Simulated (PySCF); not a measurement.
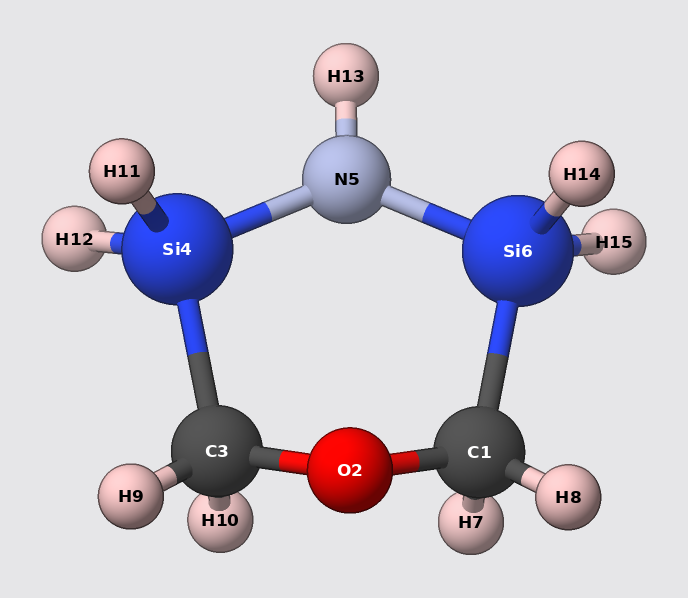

The geometry was computed by an optimisation with GFN2-xTB. No frequency run is at hand to confirm it as a minimum. Method: B3LYP/pcJ-1 indirect spin-spin coupling, non-relativistic, gas phase (PySCF 2.14.0). Isotopes: 13C, 1H, 15N, 17O, 29Si.

Give the spin–spin coupling constants of these pairs, with the number of bonds between them: Si4/H11, Si4/Si6, N5/H12, N5/H11, Si6/H13.

```
    pair  bonds apart  J (Hz)
Si4, H11            1  −221.2
Si4, Si6            2    −1.7
 N5, H12            2    −4.5
 N5, H11            2    −3.7
Si6, H13            2     1.9
```

The geometry is semi-empirical. Around Si such bond lengths and angles can be off by a tenth of an ångström or more and by several degrees, and values that hang on the shape move with them.

Timing: the B3LYP/pcJ-1 indirect spin-spin coupling run behind this (15 atoms in its input) took 2 min (wall time) on one thread of Arm Neoverse N1, with a peak memory of 1 GiB. The host was shared with other jobs.
